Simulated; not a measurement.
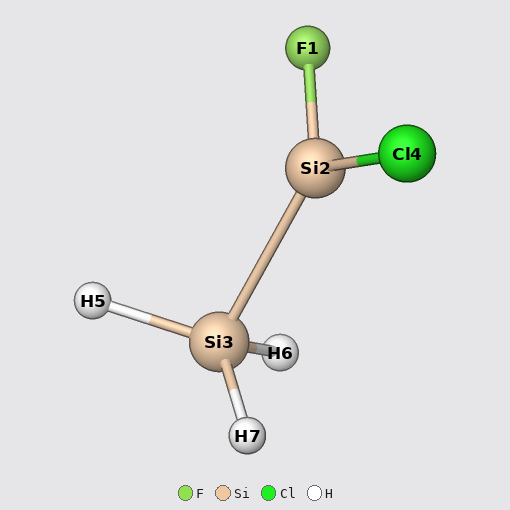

Numbered structure. Charge +1, singlet. Computed geometry: PBE0-D4/def2-TZVP optimisation. No frequency run is at hand to confirm it as a minimum.

Which atoms are bonded, and how long are the bonds?

| bond | length (Å) |
| --- | --- |
| F1–Si2 | 1.553 |
| Si2–Si3 | 2.376 |
| Si2–Cl4 | 1.961 |
| Si3–H5 | 1.478 |
| Si3–H6 | 1.478 |
| Si3–H7 | 1.475 |

The PBE0-D4/def2-TZVP run behind this (7 atoms in its input) took 23 s of wall time on 2 threads of Arm Neoverse V1. The host was shared, so the time is rough. The program was a development build.
